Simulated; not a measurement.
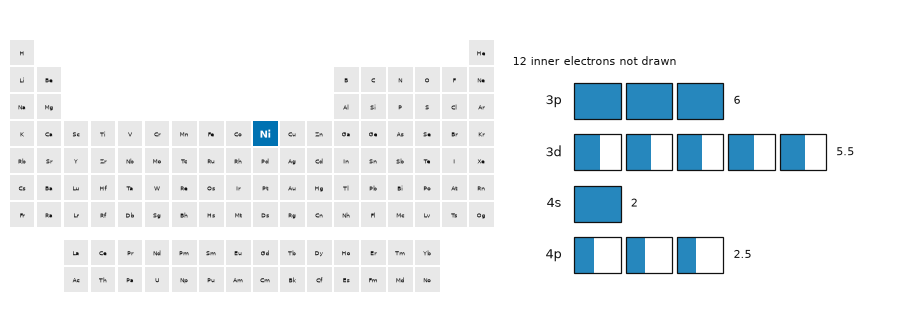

Figure 1. Left, the place of nickel in the periodic table; right, the outer shells as the input fills them: a box for each of the 2l + 1 orbitals, shaded by the share of the shell that is filled, with the electron count at the right.

**Atomic calculation, with input and output: Ni**

- system: the neutral nickel atom in the configuration [Ar] 3d5.5 4s2 4p2.5 (open shells shared over both j by 2j + 1).
- method: Dirac Kohn-Sham, PBE, spin-unpolarised, spherical densities, point nucleus (the in-house radial solver)

Input file:
```
Z 28
configuration [Ar] 3d5.5 4s2 4p2.5
relativity Dirac
functional pbe,pbe
spin unpolarised
j_filling average
nucleus point
c 137.035999084
```

Energies in input and log are in hartree, lengths in bohr.

The run was one of a batch that the task file lists, launched with:
```bash
python <driver script> task.json out
```

Log:
```
1s1/2   1   2.0000        -302.57050605
2s1/2   1   2.0000         -37.00859593
2p1/2   1   2.0000         -32.39157840
2p3/2   1   4.0000         -31.74989276
3s1/2   1   2.0000          -4.88374137
3p1/2   1   2.0000          -3.46381987
3p3/2   1   4.0000          -3.37787214
3d3/2   1   2.2000          -1.04940646
3d5/2   1   3.3000          -1.03838409
4s1/2   1   2.0000          -0.41286660
4p1/2   1   0.8333          -0.16643695
4p3/2   1   1.6667          -0.16105811
Etot -1519.1641711687155
Ekin 1543.8780353836864
Encl -3630.365727810221
Eh 629.6337919747291
Exc -62.31027071691007
err 1.0987989150006384e-09
it 14
```

Orbitals:

```
orbital  occupation  energy (eV)  ⟨r⟩ (bohr)  outer maximum (bohr)
     1s           2      −8233.4     0.05409                0.0354
     2s           2      −1007.1      0.2447                 0.205
  2p1/2           2     −881.420      0.2131                 0.163
  2p3/2           4     −863.959      0.2164                 0.166
     3s           2     −132.893      0.7263                 0.635
  3p1/2           2      −94.255      0.7491                 0.635
  3p3/2           4      −91.917      0.7581                 0.642
  3d3/2         2.2      −28.556      0.8445                 0.602
  3d5/2         3.3      −28.256      0.8482                 0.604
     4s           2      −11.235       2.287                  1.93
  4p1/2       0.833       −4.529       2.915                  2.32
  4p3/2       1.667       −4.383       2.955                  2.35
```

Slater integrals of the outer shells (hartree):

| integral | value |
| --- | --- |
| F0(4p3/2,4p3/2) | 0.3070 |
| F2(4p3/2,4p3/2) | 0.1576 |
| F0(4p3/2,4p1/2) | 0.3091 |
| F2(4p3/2,4p1/2) | 0.1587 |
| G0(4p3/2,4p1/2) | 0.3089 |
| G2(4p3/2,4p1/2) | 0.1586 |
| F0(4p3/2,4s1/2) | 0.3425 |
| G1(4p3/2,4s1/2) | 0.2178 |
| F0(4p3/2,3d5/2) | 0.4045 |
| F2(4p3/2,3d5/2) | 0.0787 |
| G1(4p3/2,3d5/2) | 0.0279 |
| G3(4p3/2,3d5/2) | 0.0245 |
| F0(4p1/2,4p1/2) | 0.3112 |
| F2(4p1/2,4p1/2) | 0.1598 |
| F0(4p1/2,4s1/2) | 0.3454 |
| G1(4p1/2,4s1/2) | 0.2217 |
| F0(4p1/2,3d5/2) | 0.4095 |
| F2(4p1/2,3d5/2) | 0.0809 |
| G1(4p1/2,3d5/2) | 0.0291 |
| G3(4p1/2,3d5/2) | 0.0254 |

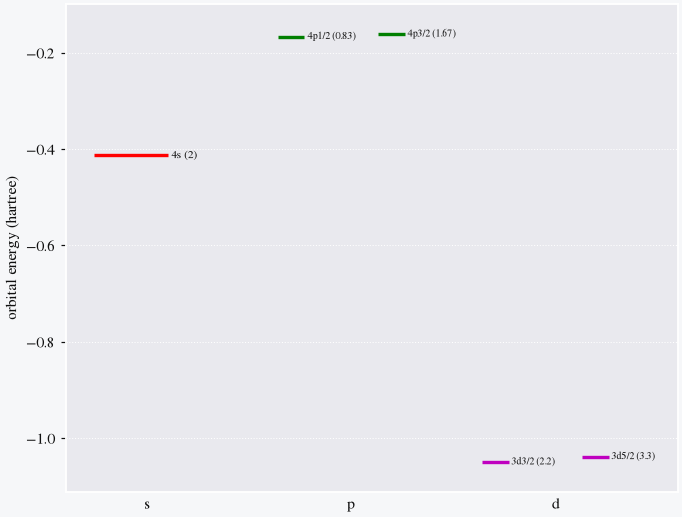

Figure 2. The outer levels are drawn by angular momentum (occupations in brackets, the lower j at the left of each column). The highest occupied level is 4p3/2 at −0.161 hartree. From the top down the occupied levels run 4p3/2 (−0.161 hartree), 4p1/2 (−0.166 hartree), 4s (−0.413 hartree), 3d5/2 (−1.04 hartree), 3d3/2 (−1.05 hartree). Spin-orbit splittings: 4p 0.00538 hartree, 3d 0.0110 hartree. The open 3d shell lies under a filled one.

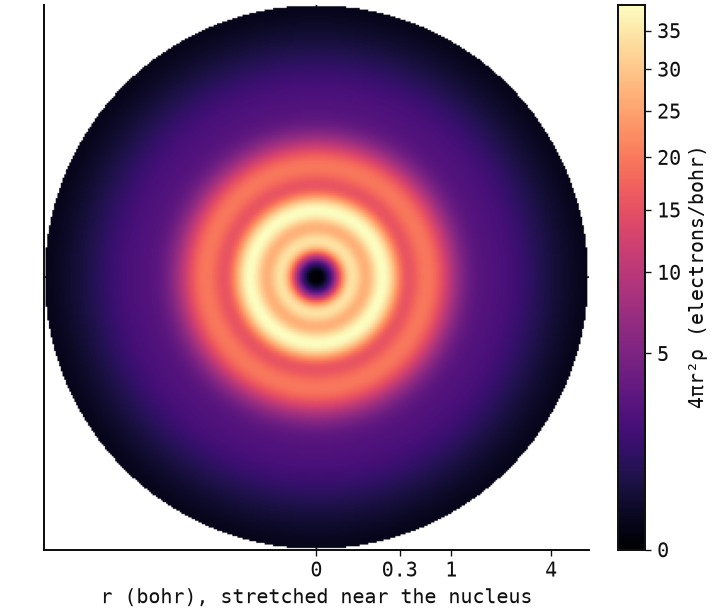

Figure 3. The radial density 4πr²ρ as a disc about the nucleus, with the radius drawn as r to the power 0.4. There are 3 maxima, at r = 0.0378, 0.170 and 0.612 bohr, parted by minima at 0.0815 and 0.394 bohr, inside which lie 2.1 and 10.7 electrons. The configuration has 4 principal shells, so not every shell has a maximum of its own.

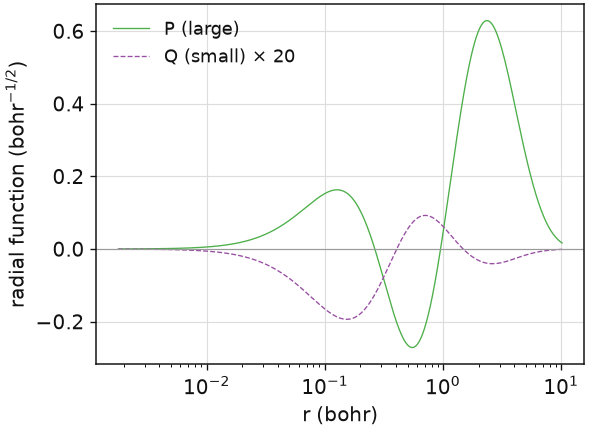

Figure 4. The large and small radial components of the 4p3/2 spinor. The spinor has κ = −2: the large component has l = 1 and 2 radial nodes (r = 0.265 and 0.951 bohr), the small one has l = 2. The small component carries 0.0035 % of the norm; ⟨r⟩ = 2.96 bohr and the eigenvalue is −4.38 eV.

Key numbers:

| quantity | value |
| --- | --- |
| outcome | converged |
| total energy | −1519.1642 hartree |
| kinetic energy | 1543.8780 hartree |
| electron–nucleus energy | −3630.3657 hartree |
| Hartree energy | 629.633792 hartree |
| exchange–correlation energy | −62.310271 hartree |
| radius at density 0.001 e/bohr³ | 4.65 bohr |
| SCF iterations | 14 |
| hardware | 1 thread of Arm Neoverse V2, 23 GiB of memory available, shared host |

Run time: the run behind this took 0.1 s of wall time on one thread of Arm Neoverse V2. The machine was shared, so the time is rough.
